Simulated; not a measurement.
# CH₃B (triplet): inputs that go wrong at distance B1–C2 = 1.511 Å

2 inputs are run for CH₃B (triplet) as typed; the log has to tell whether the result can be used and what must change.

Method: the settings change from run to run; program: unnamed code, Gaussian basis.

### Step 1. The system

The geometry derives from a PBE0/def2-TZVP stationary point (not a proven minimum). One bond is set to the value named and the two fragments are kept rigid.

5 atoms, charge 0, spin multiplicity 3.

Atoms are counted from 1 here; the program's logs count them from 0.

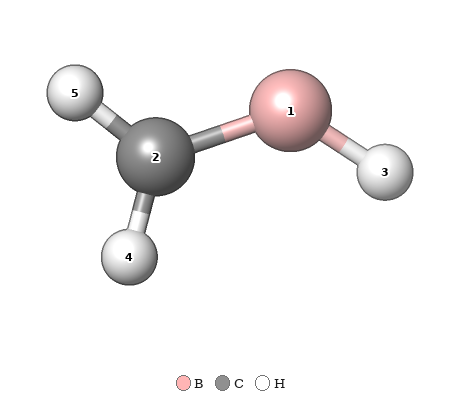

The structure; boron pink, carbon grey, hydrogen white; atoms are numbered from 1 in the order of the file.

### Step 2. Try 1

Contents of in.yaml:

```yaml
crystal:
  periodic: [false, false, false]
  atoms:
    - {symbol: B, position_ang: [0.000000, -0.166725, 0.821814]}
    - {symbol: C, position_ang: [0.000000, 0.069000, -0.670687]}
    - {symbol: H, position_ang: [0.000000, 0.643783, 1.698084]}
    - {symbol: H, position_ang: [0.000000, 1.062299, -1.123373]}
    - {symbol: H, position_ang: [0.000000, -0.740028, -1.397397]}
basis:
  gaussian: {orbitals: STO-3G}
magnetization: {spin_polarized: false, initial_magnetization: 2}
correlation: {method: fic_mrcisd_q, electrons: valence, active_space: {window: {electrons: 4, orbitals: 4}, states: [{multiplicity: 3, weights: [1, 1]}], root: 5}}
```

On the command line:

```bash
> dft run in.yaml --threads 1 --pin off --events-out ev --progress --plain --max-ram 2393MiB
```

Output:

```text
Error: the active space averages no state 5, counted from zero
```

Run time: 0.03 s. Hardware: 1 thread of Arm Neoverse V2, shared host.

**Diagnosis.** The run was refused. The root asked for lies beyond the states averaged. Fix: average more states or name a lower root.

### Step 3. Try 2

Contents of in.yaml:

```yaml
crystal:
  periodic: [false, false, false]
  atoms:
    - {symbol: B, position_ang: [0.000000, -0.166725, 0.821814]}
    - {symbol: C, position_ang: [0.000000, 0.069000, -0.670687]}
    - {symbol: H, position_ang: [0.000000, 0.643783, 1.698084]}
    - {symbol: H, position_ang: [0.000000, 1.062299, -1.123373]}
    - {symbol: H, position_ang: [0.000000, -0.740028, -1.397397]}
basis:
  gaussian: {orbitals: cc-pVDZ}
magnetization: {spin_polarized: false, initial_magnetization: 2}
correlation: {active_space: {window: {electrons: 4, orbitals: 4}, places: [1, 2]}}
```

Launched as before.

Output:

```text
Error: invalid value for `correlation.active_space`: name one of window, places and ras
```

Wall time 0.03 s (1 thread of Arm Neoverse V2, shared host).

What is wrong: The run was refused. The active space is defined twice. Fix: keep one definition.

### Step 4. Summary

```tsv
try	level	ended	cause	time
1	MRCISD+Q(4,4)/STO-3G	refused	the root asked for lies beyond the states averaged	0.03 s
2	CASSCF(4,4)/cc-pVDZ	refused	the active space is defined twice	0.03 s
```

2 refused.
